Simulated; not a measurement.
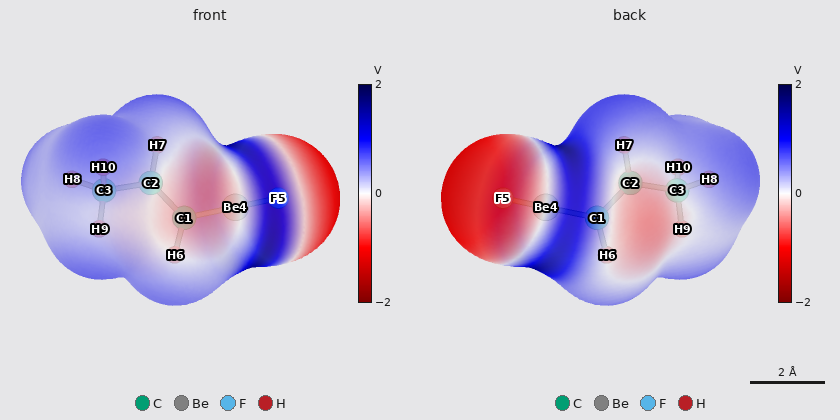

*C$_{3}$H$_{5}$BeF. The electrostatic potential painted on the density surface at 0.001 e/bohr³, seen from the front and from behind; red is negative and blue positive.*

Geometry: r2SCAN-D4/def2-SVP.

Level of theory: isolated molecule in a Gaussian basis; Kohn-Sham density functional theory, functional PBE0.

```xyz
10

C    -2.3742   -1.7343   -0.7529
C    -1.7002   -0.6209   -0.3846
C    -2.2755    0.5769    0.2997
Be   -1.6792   -3.0337   -1.5106
F    -1.0856   -4.1202   -2.1468
H    -3.4506   -1.7151   -0.5055
H    -0.6194   -0.5502   -0.5912
H    -2.1186    1.4889   -0.3029
H    -3.3541    0.4610    0.4850
H    -1.7711    0.7602    1.2648
```

> Describe the electrostatic potential map.

The most negative region (about −1.2 V, or −28 kcal/mol for a unit charge) lies over F5, the most positive (about +1.6 V, or +37 kcal/mol for a unit charge) over Be4.

> What dipole moment does the calculation give?

Its dipole moment is 2.13 D.

Cost: the run behind this (10 atoms in its input) took 6.6 s of wall time on 2 threads of Arm Neoverse V1. The command was `dft run input.yaml --threads 2 --pin off --max-ram 4350MiB --events-out events.jsonl --progress --plain --runs-dir runs`. The host was shared, so the time is rough. The program was a development build.
